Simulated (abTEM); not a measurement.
# Intensity of 200 against tilt in NbRu₃

NbRu₃, cubic, space group Pm3̄m (No. 221), a = 3.890 Å. A beam of 300 keV electrons is tilted in steps through the Bragg condition of 200 (1.0 on the axis, a tilt of 5.06 mrad), in a multislice simulation (abTEM) with the atoms at rest. It is also turned 46 mrad off the zone axis [001], so that at the Bragg condition 84 % or more of the intensity stays in the row of reflections through the direct beam and 200.

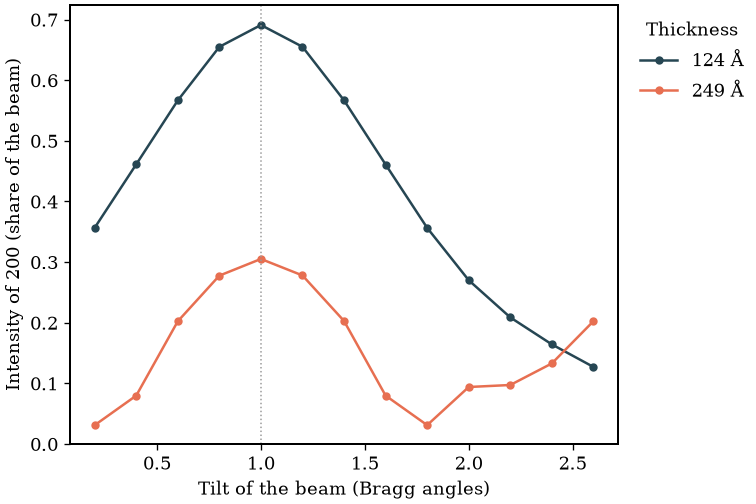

Behind 124 Å the curve is a single broad hump of 69 %. Behind 249 Å the highest value shown is 31 %, at the Bragg condition. The run says nothing on whether this crystal structure is the stable one.

Run time: 21 s on 1 thread of Arm Neoverse N1, shared host (abTEM, rocking curves, NbRu3).
